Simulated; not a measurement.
**H10OSi4 (SMILES O[SiH2][SiH]([SiH3])[SiH3]): density, localisation and related maps**

```xyz
15

O    -0.8253   -1.4238    0.7723
Si   -1.6155   -0.6851   -0.5098
Si    0.1157   -0.0531   -1.9592
Si    2.0324   -0.0223   -0.6034
Si   -0.3014    2.0882   -2.8188
H    -1.3656   -1.6914    1.5258
H    -2.6068   -1.6037   -1.1581
H    -2.3749    0.5256   -0.0509
H     0.2796   -1.0375   -3.0780
H     3.2078    0.5107   -1.3613
H     1.7812    0.8749    0.5649
H     2.3582   -1.3946   -0.1154
H     0.7977    2.5216   -3.7352
H    -1.5932    2.1246   -3.5722
H    -0.3886    3.0568   -1.6826
```

Geometry: r2SCAN-D4/def2-SVP.

Method: isolated molecule in a Gaussian basis; Kohn-Sham density functional theory, functional PBE0.

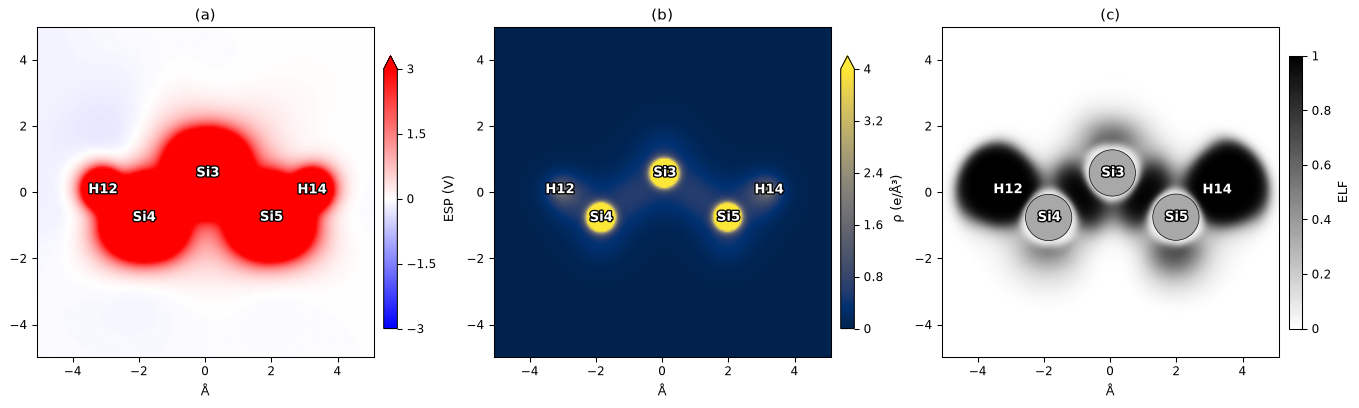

Figure 1. (a) electrostatic potential; (b) electron density; (c) ELF on the plane of atoms Si3, Si4 and H12. Grey discs cover the atomic cores in the ELF map.

**What does the map show?**

- The section cuts through Si and H sites.
- Si–Si (2.35 Å): ρ at the midpoint is about 0.62 e/Å³; the ELF peaks at about 1 between the atoms; localised, covalent bonding.
- Si–H (1.49 Å): ρ is about 0.75 e/Å³ halfway; the ELF climbs to about 1 towards the hydrogen, as it does in any bond to H.
- The potential has no marked negative region in this plane.

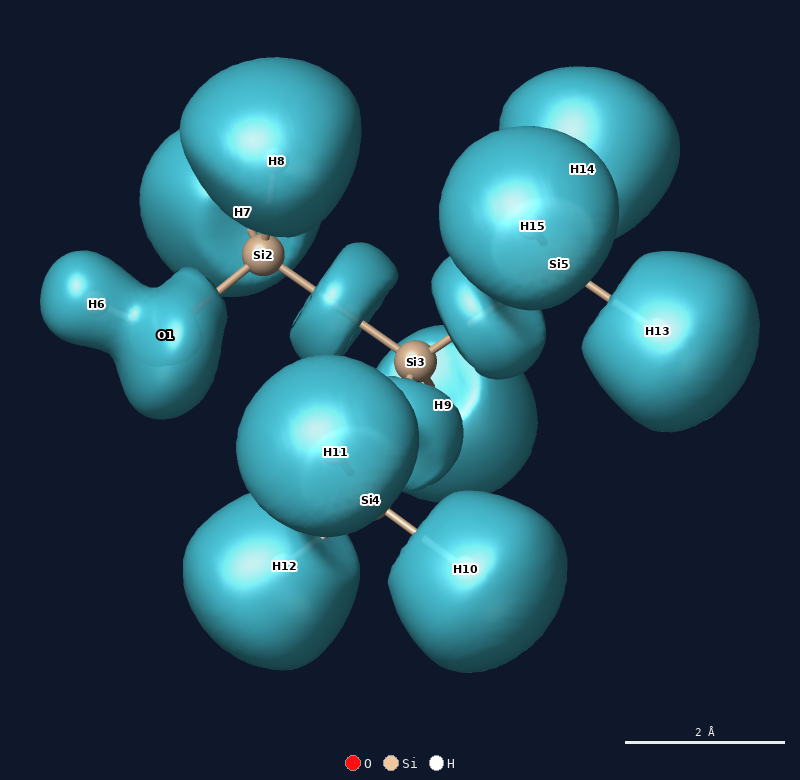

Figure 2. Isosurface of the electron localisation function at 0.75 (cyan), seen at a tilt. Only the valence region is drawn (cores and ρ < 0.01 e/Å³ removed).

**What do the ELF domains correspond to?**

The surface consists of three regions between bonded Si–Si atoms (shared pairs), nine regions around hydrogen nuclei and one joined region spread over several atoms (H, O), in which their bonds and any lone pairs are merged. Profiles from the grid: Si–O (1.68 Å): the ELF peaks at about 0.90 between the atoms (a polar covalent bond). Si–Si (2.34 Å): the ELF peaks at about 1 between the atoms (localised, covalent bonding).

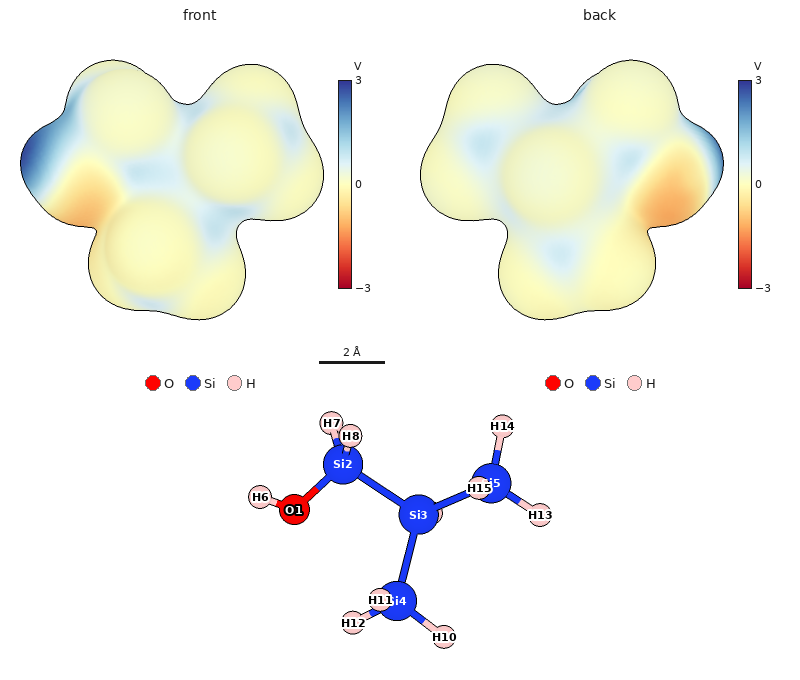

Figure 3. The electrostatic potential painted on the density surface at 0.002 e/bohr³, seen from the front and from behind; the colour scale runs from red (negative) to blue (positive). The bare structure is drawn below in the same view.

**Where is the surface potential most negative and most positive?**

The most negative region (about −1.1 V) lies over O1, the most positive (about +2.6 V) over H6. O1 is a likely acceptor of a hydrogen bond.

**How polar is the molecule by this calculation?**

Its dipole moment is 1.36 D.

The run behind this (15 atoms in its input) took 8.4 s (wall time) on 2 threads of Intel Xeon Platinum 8375C (Ice Lake). The command was `dft run input.yaml --threads 2 --pin off --max-ram 5220MiB --events-out events.jsonl --progress --plain --runs-dir runs`. The host was shared with other jobs. The program was a development build.
